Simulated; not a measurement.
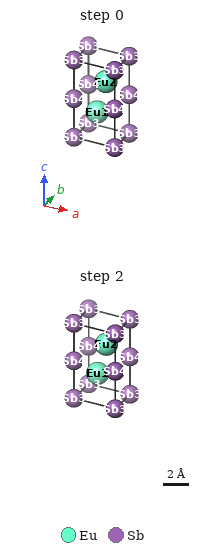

The structure of solid EuSb (built on the antiNiAs type) (coarse preliminary run) before (top) and after (bottom) a relaxation, at one scale.

The picture is a spheres-only view of the cell of the calculation, seen slightly off an axis.

All numbers below come from DFT PBE+U, scalar-relativistic, plane waves, PAW. Settings: plane-wave cutoff 420 eV; k-point mesh 6 × 6 × 4; occupations gaussian; smearing width 0.05 eV; U Eu 6.0 eV; collinear spin; cell relaxed at fixed volume; force threshold 0.04 eV/Å; at most 40 steps.

Describe what moved and what it gained.

Answer. No atom moves by more than 0.005 Å relative to the cell. The drawn cell changes at constant volume: a = b 4.667 → 4.735 Å (+1.5 %), c 6.504 → 6.319 Å (−2.8 %). Among the contacts that change: Sb3–Sb4 3.252 → 3.160 Å, Eu1–Sb3 3.147 → 3.157 Å. Among the angles between lasting bonds that change: Sb3–Eu1–Sb4 62.2° → 60.0°. The space group stays P6_3/mmc (No. 194). After 1 accepted move (2 points after the start) the energy has fallen by 27.4 meV per cell of the calculation. All forces vanish by symmetry, so only the cell relaxes. Pressure: 8.04 GPa at the start and 8.12 GPa at the end. The SCF was repeated once at an unchanged geometry on a basis and grid sized afresh for the cell, which shifted the energy by less than 0.05 meV per cell of the calculation at most.

Cost: the PBE+U fixed-volume relaxation behind this (4 atoms in its input) took 27 s (wall time) on 2 threads of Arm Neoverse V2, with a peak memory of 0.61 GiB. Launch command: `dft run input.yaml --threads 2 --pin off --max-ram 2662MiB --backend cpu --events-out ev --progress --plain --runs-dir out`. The host was shared, and the program was a development build.
